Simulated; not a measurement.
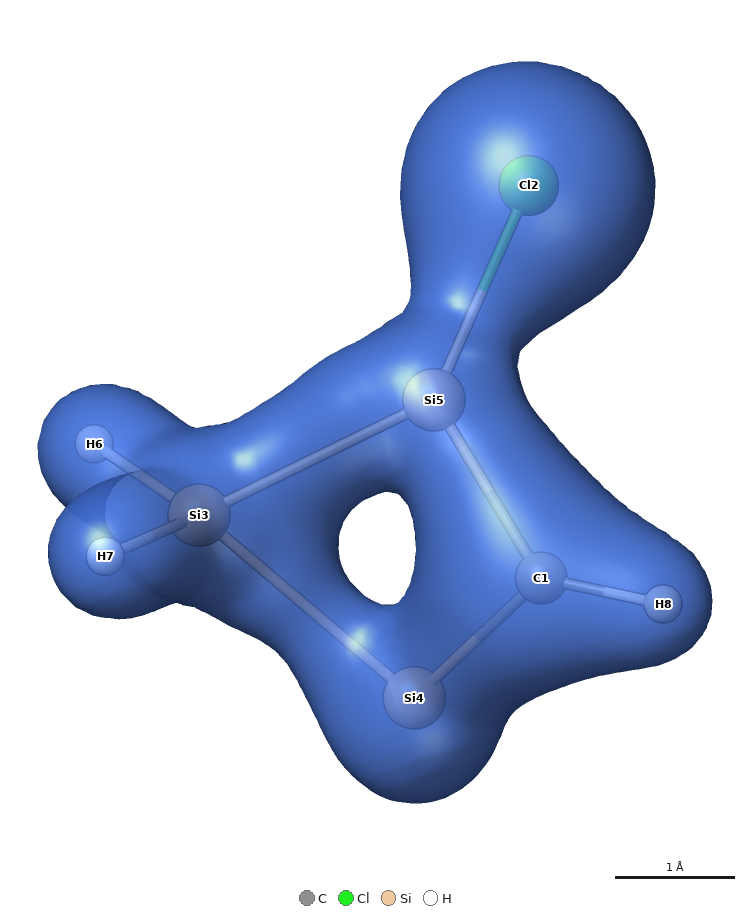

The picture shows: CH3ClSi3. Isosurface of the electron density at 0.4 e/Å³ (blue), seen at an oblique angle.

Geometry: PBE0-D3(BJ)/def2-SVP.

Computed with isolated molecule in a Gaussian basis; Kohn-Sham density functional theory, functional PBE0.

```xyz
8

C     1.3179    0.2832   -0.4033
Cl   -1.9437    0.4994   -1.3212
Si   -0.1029   -1.5525    1.5072
Si    1.8542   -1.3841    0.0683
Si   -0.3909    0.1336    0.0055
H    -1.0471   -2.7091    1.5305
H     0.1245   -1.0449    2.8930
H     1.8599    0.9961   -1.0319
```

> What does this surface tell about the bonding?

At this value the surface is in one piece. It bridges the sampled C–Si (1.76 Å), Si–Cl (2.07 Å), Si–Si (2.28 Å) and C–H (1.09 Å) contacts, where the density stays above the isovalue. On the grid the lowest density along these lines, outside the cores, is 0.91 e/Å³ (C–Si, 1.76 Å), 0.64 e/Å³ (Si–Cl, 2.07 Å), 0.61 e/Å³ (Si–Si, 2.28 Å) and 1.8 e/Å³ (C–H, 1.09 Å).

Time and hardware: the run behind this (8 atoms in its input) took 15 s on 2 threads of Arm Neoverse V1. Launch command: `dft run input.yaml --threads 2 --pin off --max-ram 4350MiB --events-out events.jsonl --progress --plain --runs-dir runs`. The host was shared with other jobs. The program was a development build.
